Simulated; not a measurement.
# Molecular dynamics, with input and output: C₂H₄BN (part 1 of 3)

The run: molecular dynamics of C₂H₄BN. Method and program: UKS CAM-B3LYP-D4/STO-3G.

It belongs to a series of runs on one base structure; here: dynamics from the start. Figures and captions count atoms from 1; the log counts them from 0 in places.

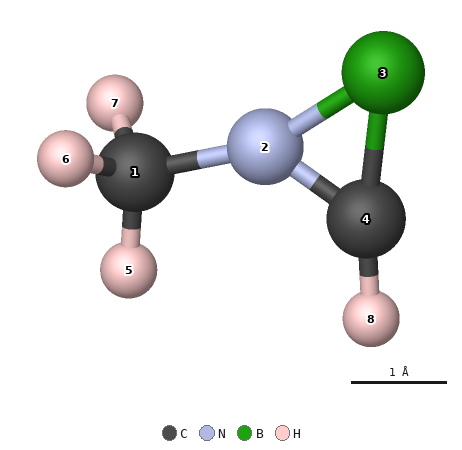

Figure 1. The starting structure (ball-and-stick view, seen at a tilt; atoms are numbered from 1 in the order of the input).

Results in brief:

```json
{"quantity": "outcome", "value": "finished"}
{"quantity": "mean temperature over the second half", "value": "237 K"}
{"quantity": "trajectory", "value": "199 steps, 199 fs"}
{"quantity": "ensemble", "value": "nvt_nose_hoover"}
{"quantity": "temperature in the input", "value": "300.0 K"}
{"quantity": "time step", "value": "1.0 fs"}
{"quantity": "potential energy (last step)", "value": "−4243.1193 eV"}
{"quantity": "mean-field energy (last step)", "value": "−4243.0132 eV"}
{"quantity": "largest force (length of the vector) (last step)", "value": "3.151 eV/Å"}
{"quantity": "hardware", "value": "1 thread of Arm Neoverse V1, 24 GiB of memory available, shared host"}
{"quantity": "wall time", "value": "8.7 min"}
{"quantity": "peak memory", "value": "0.11 GiB"}
```

Notes:

So short a trajectory is not equilibrated.

Input:
```yaml
crystal:
  periodic: [false, false, false]
  atoms:
    - { symbol: C, position_ang: [-0.183486, 0.974083, -0.29122] }
    - { symbol: "N", position_ang: [0.428886, -0.239392, 0.337827] }
    - { symbol: B, position_ang: [1.439094, -1.161168, 1.194363] }
    - { symbol: C, position_ang: [0.081044, -1.499921, 0.30758] }
    - { symbol: H, position_ang: [-1.072481, 0.695788, -0.881257] }
    - { symbol: H, position_ang: [-0.464648, 1.678867, 0.508361] }
    - { symbol: H, position_ang: [0.569003, 1.450912, -0.940206] }
    - { symbol: H, position_ang: [-0.797403, -1.899159, -0.235448] }
magnetization:
  spin_polarized: true
basis:
  gaussian: { orbitals: STO-3G }
hamiltonian:
  xc: cam_b3lyp
  dispersion: d4
md:
  timestep: 1.0
  n_steps: 199
  ensemble: nvt_nose_hoover
  temperature: 300.0
  initial_velocities: maxwell_boltzmann
  seed: 439182
```

Command:
```bash
dft run input.yaml --threads 1 --pin off --max-ram 2048MiB --backend cpu --events-out ev --progress --plain --runs-dir out
```

Output:
```
Engine: dft, aarch64-unknown-linux-gnu
Functional definition: CAM-B3LYP
  parameter alpha = 0.19
  parameter beta = 0.46
  parameter omega = 0.33/bohr
  parameter ac = 0.81
  exchange = (1 - alpha - beta)*b88_x + beta*b88_x_sr(omega) + alpha*exact_x + beta*exact_x_lr(omega)
  correlation = (1 - ac)*vwn5_c + ac*lyp_c
361 factors; integrals over basis functions are off by at most 1.0e-5 eV
151 factors; integrals over basis functions are off by at most 7.2e-7 eV
mean field evaluation 1: about -4242.8263 eV, gradient 8.4e0 eV
mean field evaluation 2: about -4243.2153 eV, gradient 4.5e0 eV
mean field evaluation 4: about -4243.3531 eV, gradient 5.8e-1 eV
mean field evaluation 8: about -4243.2778 eV, gradient 1.8e-2 eV
mean field evaluation 16: about -4243.2580 eV, gradient 4.5e-1 eV
mean field evaluation 32: about -4242.4071 eV, gradient 4.3e0 eV
mean field -4243.27782812 eV, -155.9375839863 hartree, gradient 1.9e-8 eV, S^2 0.002935; 3 other end points of the search recorded, 0 dependent functions left out
the calculation of the forces begins
reference -4243.27791251 eV, -155.9375870875 hartree; 14, 14 occupied and 10, 10 virtual orbitals, 361 factors
md step     0: t =     0.00 fs  T =   300.0 K  F+E_penalty+E_count = -4243.38378944 eV  E_kin = 0.232668 eV  conserved = -4243.15112144 eV  (167 SCF iters)
these checks for a lower state are left out or cut short: starts, cluster_reference, orbital_swaps, neighbouring_geometries, increment
361 factors; integrals over basis functions are off by at most 1.0e-5 eV
151 factors; integrals over basis functions are off by at most 7.2e-7 eV
mean field -4243.24439384 eV, -155.9363552993 hartree, gradient 6.7e-9 eV, S^2 0.000000; 0 other end points of the search recorded, 0 dependent functions left out
the calculation of the forces begins
reference -4243.24447817 eV, -155.9363583984 hartree; 14, 14 occupied and 10, 10 virtual orbitals, 361 factors
md step     1: t =     1.00 fs  T =   260.1 K  F+E_penalty+E_count = -4243.35039447 eV  E_kin = 0.201724 eV  conserved = -4243.14867129 eV  (132 SCF iters, 3 dispersion substeps)
[... from here on the SCF iterations and repeated set-up lines of each step are left out, up to the last step ...]
md step     2: t =     2.00 fs  T =   183.9 K  F+E_penalty+E_count = -4243.28685494 eV  E_kin = 0.142596 eV  conserved = -4243.14426502 eV  (55 SCF iters, 3 dispersion substeps)
md step     3: t =     3.00 fs  T =   141.9 K  F+E_penalty+E_count = -4243.25482238 eV  E_kin = 0.110035 eV  conserved = -4243.14480688 eV  (55 SCF iters, 3 dispersion substeps)
md step     4: t =     4.00 fs  T =   131.2 K  F+E_penalty+E_count = -4243.24934264 eV  E_kin = 0.101783 eV  conserved = -4243.14760133 eV  (52 SCF iters, 3 dispersion substeps)
md step     5: t =     5.00 fs  T =   108.8 K  F+E_penalty+E_count = -4243.23143505 eV  E_kin = 0.084356 eV  conserved = -4243.14714982 eV  (57 SCF iters, 3 dispersion substeps)
md step     6: t =     6.00 fs  T =    77.9 K  F+E_penalty+E_count = -4243.20496260 eV  E_kin = 0.060405 eV  conserved = -4243.14466149 eV  (57 SCF iters, 3 dispersion substeps)
md step     7: t =     7.00 fs  T =    79.8 K  F+E_penalty+E_count = -4243.20532877 eV  E_kin = 0.061883 eV  conserved = -4243.14358598 eV  (58 SCF iters, 3 dispersion substeps)
md step     8: t =     8.00 fs  T =   133.0 K  F+E_penalty+E_count = -4243.24832761 eV  E_kin = 0.103144 eV  conserved = -4243.14538556 eV  (54 SCF iters, 3 dispersion substeps)
md step     9: t =     9.00 fs  T =   203.9 K  F+E_penalty+E_count = -4243.30649861 eV  E_kin = 0.158121 eV  conserved = -4243.14869120 eV  (51 SCF iters, 3 dispersion substeps)
md step    10: t =    10.00 fs  T =   234.6 K  F+E_penalty+E_count = -4243.33126567 eV  E_kin = 0.181924 eV  conserved = -4243.14981215 eV  (54 SCF iters, 3 dispersion substeps)
md step    11: t =    11.00 fs  T =   208.4 K  F+E_penalty+E_count = -4243.30790943 eV  E_kin = 0.161615 eV  conserved = -4243.14693160 eV  (53 SCF iters, 3 dispersion substeps)
md step    12: t =    12.00 fs  T =   171.7 K  F+E_penalty+E_count = -4243.27714709 eV  E_kin = 0.133183 eV  conserved = -4243.14475312 eV  (196 SCF iters, 3 dispersion substeps)
md step    13: t =    13.00 fs  T =   160.1 K  F+E_penalty+E_count = -4243.26970189 eV  E_kin = 0.124134 eV  conserved = -4243.14650051 eV  (89 SCF iters, 3 dispersion substeps)
md step    14: t =    14.00 fs  T =   150.5 K  F+E_penalty+E_count = -4243.26338250 eV  E_kin = 0.116686 eV  conserved = -4243.14777423 eV  (47 SCF iters, 3 dispersion substeps)
md step    15: t =    15.00 fs  T =   122.0 K  F+E_penalty+E_count = -4243.23962034 eV  E_kin = 0.094605 eV  conserved = -4243.14623190 eV  (47 SCF iters, 3 dispersion substeps)
md step    16: t =    16.00 fs  T =    98.7 K  F+E_penalty+E_count = -4243.21945315 eV  E_kin = 0.076545 eV  conserved = -4243.14424737 eV  (49 SCF iters, 3 dispersion substeps)
md step    17: t =    17.00 fs  T =   114.9 K  F+E_penalty+E_count = -4243.23195085 eV  E_kin = 0.089124 eV  conserved = -4243.14429591 eV  (48 SCF iters, 3 dispersion substeps)
md step    18: t =    18.00 fs  T =   168.9 K  F+E_penalty+E_count = -4243.27604554 eV  E_kin = 0.131016 eV  conserved = -4243.14668499 eV  (46 SCF iters, 3 dispersion substeps)
md step    19: t =    19.00 fs  T =   217.4 K  F+E_penalty+E_count = -4243.31583722 eV  E_kin = 0.168627 eV  conserved = -4243.14913295 eV  (46 SCF iters, 3 dispersion substeps)
md step    20: t =    20.00 fs  T =   218.9 K  F+E_penalty+E_count = -4243.31606127 eV  E_kin = 0.169796 eV  conserved = -4243.14850027 eV  (45 SCF iters, 3 dispersion substeps)
md step    21: t =    21.00 fs  T =   183.7 K  F+E_penalty+E_count = -4243.28580809 eV  E_kin = 0.142492 eV  conserved = -4243.14584805 eV  (46 SCF iters, 3 dispersion substeps)
md step    22: t =    22.00 fs  T =   153.1 K  F+E_penalty+E_count = -4243.26154118 eV  E_kin = 0.118758 eV  conserved = -4243.14557409 eV  (47 SCF iters, 3 dispersion substeps)
md step    23: t =    23.00 fs  T =   135.2 K  F+E_penalty+E_count = -4243.24875482 eV  E_kin = 0.104856 eV  conserved = -4243.14692333 eV  (45 SCF iters, 3 dispersion substeps)
md step    24: t =    24.00 fs  T =   110.9 K  F+E_penalty+E_count = -4243.22953156 eV  E_kin = 0.086028 eV  conserved = -4243.14673835 eV  (46 SCF iters, 3 dispersion substeps)
md step    25: t =    25.00 fs  T =    82.3 K  F+E_penalty+E_count = -4243.20568371 eV  E_kin = 0.063822 eV  conserved = -4243.14527102 eV  (46 SCF iters, 3 dispersion substeps)
md step    26: t =    26.00 fs  T =    74.2 K  F+E_penalty+E_count = -4243.19832350 eV  E_kin = 0.057540 eV  conserved = -4243.14434331 eV  (46 SCF iters, 3 dispersion substeps)
md step    27: t =    27.00 fs  T =   102.7 K  F+E_penalty+E_count = -4243.22102650 eV  E_kin = 0.079665 eV  conserved = -4243.14510200 eV  (47 SCF iters, 3 dispersion substeps)
md step    28: t =    28.00 fs  T =   153.3 K  F+E_penalty+E_count = -4243.26197211 eV  E_kin = 0.118862 eV  conserved = -4243.14712651 eV  (47 SCF iters, 3 dispersion substeps)
md step    29: t =    29.00 fs  T =   190.3 K  F+E_penalty+E_count = -4243.29140251 eV  E_kin = 0.147556 eV  conserved = -4243.14824666 eV  (47 SCF iters, 3 dispersion substeps)
md step    30: t =    30.00 fs  T =   195.2 K  F+E_penalty+E_count = -4243.29365160 eV  E_kin = 0.151369 eV  conserved = -4243.14712529 eV  (46 SCF iters, 3 dispersion substeps)
md step    31: t =    31.00 fs  T =   184.5 K  F+E_penalty+E_count = -4243.28392601 eV  E_kin = 0.143104 eV  conserved = -4243.14611307 eV  (46 SCF iters, 3 dispersion substeps)
md step    32: t =    32.00 fs  T =   174.3 K  F+E_penalty+E_count = -4243.27627236 eV  E_kin = 0.135209 eV  conserved = -4243.14678929 eV  (47 SCF iters, 3 dispersion substeps)
md step    33: t =    33.00 fs  T =   156.5 K  F+E_penalty+E_count = -4243.26236266 eV  E_kin = 0.121406 eV  conserved = -4243.14709556 eV  (47 SCF iters, 3 dispersion substeps)
md step    34: t =    34.00 fs  T =   126.3 K  F+E_penalty+E_count = -4243.23761400 eV  E_kin = 0.097934 eV  conserved = -4243.14618370 eV  (48 SCF iters, 3 dispersion substeps)
md step    35: t =    35.00 fs  T =    99.1 K  F+E_penalty+E_count = -4243.21504481 eV  E_kin = 0.076836 eV  conserved = -4243.14501404 eV  (48 SCF iters, 3 dispersion substeps)
md step    36: t =    36.00 fs  T =    96.4 K  F+E_penalty+E_count = -4243.21224537 eV  E_kin = 0.074736 eV  conserved = -4243.14458720 eV  (48 SCF iters, 3 dispersion substeps)
md step    37: t =    37.00 fs  T =   125.1 K  F+E_penalty+E_count = -4243.23516309 eV  E_kin = 0.097045 eV  conserved = -4243.14551649 eV  (48 SCF iters, 3 dispersion substeps)
md step    38: t =    38.00 fs  T =   168.0 K  F+E_penalty+E_count = -4243.26953833 eV  E_kin = 0.130306 eV  conserved = -4243.14707155 eV  (77 SCF iters, 3 dispersion substeps)
md step    39: t =    39.00 fs  T =   198.1 K  F+E_penalty+E_count = -4243.29268987 eV  E_kin = 0.153617 eV  conserved = -4243.14747501 eV  (76 SCF iters, 3 dispersion substeps)
md step    40: t =    40.00 fs  T =   206.7 K  F+E_penalty+E_count = -4243.29803237 eV  E_kin = 0.160290 eV  conserved = -4243.14678014 eV  (83 SCF iters, 3 dispersion substeps)
md step    41: t =    41.00 fs  T =   202.6 K  F+E_penalty+E_count = -4243.29411305 eV  E_kin = 0.157150 eV  conserved = -4243.14665651 eV  (84 SCF iters, 3 dispersion substeps)
md step    42: t =    42.00 fs  T =   189.3 K  F+E_penalty+E_count = -4243.28327496 eV  E_kin = 0.146845 eV  conserved = -4243.14676209 eV  (115 SCF iters, 3 dispersion substeps)
md step    43: t =    43.00 fs  T =   166.0 K  F+E_penalty+E_count = -4243.26428728 eV  E_kin = 0.128758 eV  conserved = -4243.14645398 eV  (209 SCF iters, 3 dispersion substeps)
md step    44: t =    44.00 fs  T =   137.4 K  F+E_penalty+E_count = -4243.24115055 eV  E_kin = 0.106562 eV  conserved = -4243.14603015 eV  (54 SCF iters, 3 dispersion substeps)
md step    45: t =    45.00 fs  T =   112.2 K  F+E_penalty+E_count = -4243.22057588 eV  E_kin = 0.087031 eV  conserved = -4243.14542386 eV  (51 SCF iters, 3 dispersion substeps)
md step    46: t =    46.00 fs  T =   101.6 K  F+E_penalty+E_count = -4243.21153177 eV  E_kin = 0.078761 eV  conserved = -4243.14503607 eV  (54 SCF iters, 3 dispersion substeps)
md step    47: t =    47.00 fs  T =   111.5 K  F+E_penalty+E_count = -4243.21925350 eV  E_kin = 0.086481 eV  conserved = -4243.14543510 eV  (54 SCF iters, 3 dispersion substeps)
md step    48: t =    48.00 fs  T =   135.6 K  F+E_penalty+E_count = -4243.23808993 eV  E_kin = 0.105137 eV  conserved = -4243.14609087 eV  (43 SCF iters, 3 dispersion substeps)
md step    49: t =    49.00 fs  T =   162.4 K  F+E_penalty+E_count = -4243.25858456 eV  E_kin = 0.125954 eV  conserved = -4243.14635539 eV  (43 SCF iters, 3 dispersion substeps)
md step    50: t =    50.00 fs  T =   185.2 K  F+E_penalty+E_count = -4243.27586769 eV  E_kin = 0.143662 eV  conserved = -4243.14662981 eV  (44 SCF iters, 3 dispersion substeps)
md step    51: t =    51.00 fs  T =   199.1 K  F+E_penalty+E_count = -4243.28587207 eV  E_kin = 0.154410 eV  conserved = -4243.14667268 eV  (44 SCF iters, 3 dispersion substeps)
md step    52: t =    52.00 fs  T =   203.9 K  F+E_penalty+E_count = -4243.28835085 eV  E_kin = 0.158122 eV  conserved = -4243.14627905 eV  (56 SCF iters, 3 dispersion substeps)
md step    53: t =    53.00 fs  T =   203.9 K  F+E_penalty+E_count = -4243.28782736 eV  E_kin = 0.158133 eV  conserved = -4243.14660584 eV  (74 SCF iters, 3 dispersion substeps)
md step    54: t =    54.00 fs  T =   194.3 K  F+E_penalty+E_count = -4243.27995084 eV  E_kin = 0.150715 eV  conserved = -4243.14700233 eV  (58 SCF iters, 3 dispersion substeps)
md step    55: t =    55.00 fs  T =   170.9 K  F+E_penalty+E_count = -4243.26016911 eV  E_kin = 0.132576 eV  conserved = -4243.14615591 eV  (192 SCF iters, 3 dispersion substeps)
md step    56: t =    56.00 fs  T =   148.1 K  F+E_penalty+E_count = -4243.24061338 eV  E_kin = 0.114823 eV  conserved = -4243.14506129 eV  (86 SCF iters, 3 dispersion substeps)
md step    57: t =    57.00 fs  T =   144.9 K  F+E_penalty+E_count = -4243.23744410 eV  E_kin = 0.112384 eV  conserved = -4243.14499586 eV  (83 SCF iters, 3 dispersion substeps)
md step    58: t =    58.00 fs  T =   163.5 K  F+E_penalty+E_count = -4243.25206188 eV  E_kin = 0.126788 eV  conserved = -4243.14592276 eV  (79 SCF iters, 3 dispersion substeps)
md step    59: t =    59.00 fs  T =   186.2 K  F+E_penalty+E_count = -4243.27015610 eV  E_kin = 0.144438 eV  conserved = -4243.14719209 eV  (47 SCF iters, 3 dispersion substeps)
md step    60: t =    60.00 fs  T =   190.6 K  F+E_penalty+E_count = -4243.27285880 eV  E_kin = 0.147821 eV  conserved = -4243.14741386 eV  (49 SCF iters, 3 dispersion substeps)
md step    61: t =    61.00 fs  T =   174.9 K  F+E_penalty+E_count = -4243.25820447 eV  E_kin = 0.135662 eV  conserved = -4243.14580708 eV  (49 SCF iters, 3 dispersion substeps)
md step    62: t =    62.00 fs  T =   164.7 K  F+E_penalty+E_count = -4243.24878255 eV  E_kin = 0.127762 eV  conserved = -4243.14512492 eV  (48 SCF iters, 3 dispersion substeps)
md step    63: t =    63.00 fs  T =   169.9 K  F+E_penalty+E_count = -4243.25358744 eV  E_kin = 0.131785 eV  conserved = -4243.14674749 eV  (48 SCF iters, 3 dispersion substeps)
md step    64: t =    64.00 fs  T =   166.0 K  F+E_penalty+E_count = -4243.25032994 eV  E_kin = 0.128749 eV  conserved = -4243.14738376 eV  (49 SCF iters, 3 dispersion substeps)
md step    65: t =    65.00 fs  T =   141.0 K  F+E_penalty+E_count = -4243.22867936 eV  E_kin = 0.109388 eV  conserved = -4243.14589157 eV  (48 SCF iters, 3 dispersion substeps)
md step    66: t =    66.00 fs  T =   118.3 K  F+E_penalty+E_count = -4243.20886931 eV  E_kin = 0.091760 eV  conserved = -4243.14439516 eV  (47 SCF iters, 3 dispersion substeps)
md step    67: t =    67.00 fs  T =   124.7 K  F+E_penalty+E_count = -4243.21320150 eV  E_kin = 0.096728 eV  conserved = -4243.14441499 eV  (48 SCF iters, 3 dispersion substeps)
md step    68: t =    68.00 fs  T =   160.2 K  F+E_penalty+E_count = -4243.24149639 eV  E_kin = 0.124241 eV  conserved = -4243.14598139 eV  (48 SCF iters, 3 dispersion substeps)
md step    69: t =    69.00 fs  T =   196.0 K  F+E_penalty+E_count = -4243.26999152 eV  E_kin = 0.152016 eV  conserved = -4243.14769569 eV  (48 SCF iters, 3 dispersion substeps)
md step    70: t =    70.00 fs  T =   203.8 K  F+E_penalty+E_count = -4243.27434506 eV  E_kin = 0.158088 eV  conserved = -4243.14710763 eV  (50 SCF iters, 3 dispersion substeps)
md step    71: t =    71.00 fs  T =   194.6 K  F+E_penalty+E_count = -4243.26382016 eV  E_kin = 0.150923 eV  conserved = -4243.14488719 eV  (51 SCF iters, 3 dispersion substeps)
md step    72: t =    72.00 fs  T =   201.3 K  F+E_penalty+E_count = -4243.26844728 eV  E_kin = 0.156136 eV  conserved = -4243.14544570 eV  (82 SCF iters, 3 dispersion substeps)
md step    73: t =    73.00 fs  T =   214.9 K  F+E_penalty+E_count = -4243.28028845 eV  E_kin = 0.166666 eV  conserved = -4243.14797369 eV  (84 SCF iters, 3 dispersion substeps)
md step    74: t =    74.00 fs  T =   195.8 K  F+E_penalty+E_count = -4243.26404835 eV  E_kin = 0.151885 eV  conserved = -4243.14772582 eV  (69 SCF iters, 3 dispersion substeps)
md step    75: t =    75.00 fs  T =   145.4 K  F+E_penalty+E_count = -4243.22124715 eV  E_kin = 0.112751 eV  conserved = -4243.14507628 eV  (116 SCF iters, 3 dispersion substeps)
md step    76: t =    76.00 fs  T =   107.7 K  F+E_penalty+E_count = -4243.18950639 eV  E_kin = 0.083531 eV  conserved = -4243.14332209 eV  (105 SCF iters, 3 dispersion substeps)
md step    77: t =    77.00 fs  T =   114.4 K  F+E_penalty+E_count = -4243.19493951 eV  E_kin = 0.088751 eV  conserved = -4243.14421904 eV  (122 SCF iters, 3 dispersion substeps)
md step    78: t =    78.00 fs  T =   149.4 K  F+E_penalty+E_count = -4243.22390545 eV  E_kin = 0.115832 eV  conserved = -4243.14693000 eV  (55 SCF iters, 3 dispersion substeps)
md step    79: t =    79.00 fs  T =   166.0 K  F+E_penalty+E_count = -4243.23695594 eV  E_kin = 0.128764 eV  conserved = -4243.14804892 eV  (55 SCF iters, 3 dispersion substeps)
md step    80: t =    80.00 fs  T =   149.1 K  F+E_penalty+E_count = -4243.22010303 eV  E_kin = 0.115651 eV  conserved = -4243.14532154 eV  (44 SCF iters, 3 dispersion substeps)
md step    81: t =    81.00 fs  T =   142.7 K  F+E_penalty+E_count = -4243.21223017 eV  E_kin = 0.110686 eV  conserved = -4243.14336252 eV  (42 SCF iters, 3 dispersion substeps)
md step    82: t =    82.00 fs  T =   175.2 K  F+E_penalty+E_count = -4243.23927344 eV  E_kin = 0.135839 eV  conserved = -4243.14629893 eV  (39 SCF iters, 3 dispersion substeps)
md step    83: t =    83.00 fs  T =   201.4 K  F+E_penalty+E_count = -4243.26073158 eV  E_kin = 0.156188 eV  conserved = -4243.14866016 eV  (41 SCF iters, 3 dispersion substeps)
md step    84: t =    84.00 fs  T =   180.0 K  F+E_penalty+E_count = -4243.24093340 eV  E_kin = 0.139600 eV  conserved = -4243.14672914 eV  (41 SCF iters, 3 dispersion substeps)
md step    85: t =    85.00 fs  T =   138.6 K  F+E_penalty+E_count = -4243.20465674 eV  E_kin = 0.107477 eV  conserved = -4243.14365266 eV  (42 SCF iters, 3 dispersion substeps)
md step    86: t =    86.00 fs  T =   130.4 K  F+E_penalty+E_count = -4243.19668864 eV  E_kin = 0.101139 eV  conserved = -4243.14294302 eV  (42 SCF iters, 3 dispersion substeps)
md step    87: t =    87.00 fs  T =   168.5 K  F+E_penalty+E_count = -4243.22753992 eV  E_kin = 0.130650 eV  conserved = -4243.14531714 eV  (42 SCF iters, 3 dispersion substeps)
md step    88: t =    88.00 fs  T =   210.0 K  F+E_penalty+E_count = -4243.26146340 eV  E_kin = 0.162871 eV  conserved = -4243.14834087 eV  (42 SCF iters, 3 dispersion substeps)
md step    89: t =    89.00 fs  T =   204.9 K  F+E_penalty+E_count = -4243.25543452 eV  E_kin = 0.158906 eV  conserved = -4243.14773424 eV  (42 SCF iters, 3 dispersion substeps)
md step    90: t =    90.00 fs  T =   167.6 K  F+E_penalty+E_count = -4243.22096577 eV  E_kin = 0.129952 eV  conserved = -4243.14353390 eV  (42 SCF iters, 3 dispersion substeps)
md step    91: t =    91.00 fs  T =   164.4 K  F+E_penalty+E_count = -4243.21692839 eV  E_kin = 0.127468 eV  conserved = -4243.14316184 eV  (42 SCF iters, 3 dispersion substeps)
md step    92: t =    92.00 fs  T =   200.5 K  F+E_penalty+E_count = -4243.24803877 eV  E_kin = 0.155480 eV  conserved = -4243.14756658 eV  (42 SCF iters, 3 dispersion substeps)
md step    93: t =    93.00 fs  T =   207.3 K  F+E_penalty+E_count = -4243.25297196 eV  E_kin = 0.160803 eV  conserved = -4243.14864552 eV  (42 SCF iters, 3 dispersion substeps)
md step    94: t =    94.00 fs  T =   161.5 K  F+E_penalty+E_count = -4243.21265158 eV  E_kin = 0.125229 eV  conserved = -4243.14523215 eV  (42 SCF iters, 3 dispersion substeps)
md step    95: t =    95.00 fs  T =   117.2 K  F+E_penalty+E_count = -4243.17426798 eV  E_kin = 0.090892 eV  conserved = -4243.14220004 eV  (43 SCF iters, 3 dispersion substeps)
md step    96: t =    96.00 fs  T =   128.8 K  F+E_penalty+E_count = -4243.18292777 eV  E_kin = 0.099915 eV  conserved = -4243.14274017 eV  (54 SCF iters, 3 dispersion substeps)
```
